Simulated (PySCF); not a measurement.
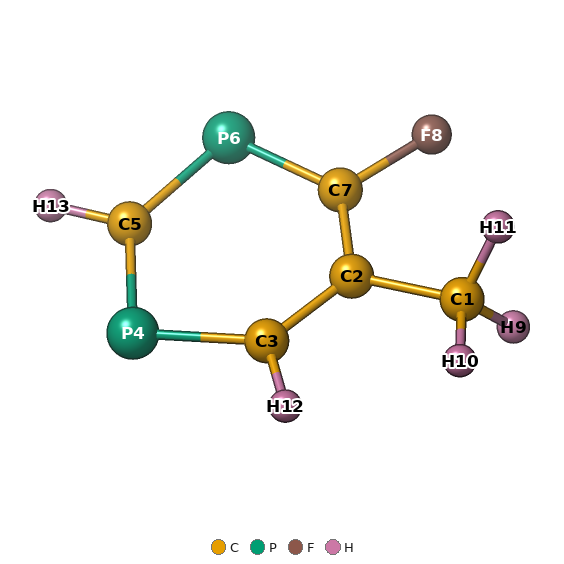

Computed geometry: GFN2-xTB optimisation. No frequency run is at hand to confirm it as a minimum. Properties computed with B3LYP/pcJ-1 indirect spin-spin coupling, non-relativistic, gas phase (PySCF 2.14.0). Isotopes: 13C, 19F, 1H, 31P.

Give the spin–spin coupling constants of these pairs, with the number of bonds between them: C3/P4, C5/P6, P6/C7, C7/F8, C2/P6, P4/H12, P6/H13, P6/F8, C1/P6, C1/P4, C3/F8, P4/C7.

```csv
pair,bonds apart,J (Hz)
"C3, P4",1,−73.0
"C5, P6",1,−76.8
"P6, C7",1,−60.4
"C7, F8",1,−334.6
"C2, P6",2,−9.7
"P4, H12",2,44.9
"P6, H13",2,42.3
"P6, F8",2,158.0
"C1, P6",3,1.3
"C1, P4",3,2.1
"C3, F8",3,0.5
"P4, C7",3,29.5
```

Density functionals are unreliable for couplings to fluorine, so those rows may be far off.

The geometry is semi-empirical. Around P such bond lengths and angles can be off by a tenth of an ångström or more and by several degrees, and values that hang on the shape move with them.

Cost: the B3LYP/pcJ-1 indirect spin-spin coupling run behind this (13 atoms in its input) needed 91 s of wall time on one thread of Arm Neoverse V1, with a peak memory of 1.1 GiB. The host was shared with other jobs, which can slow a run.
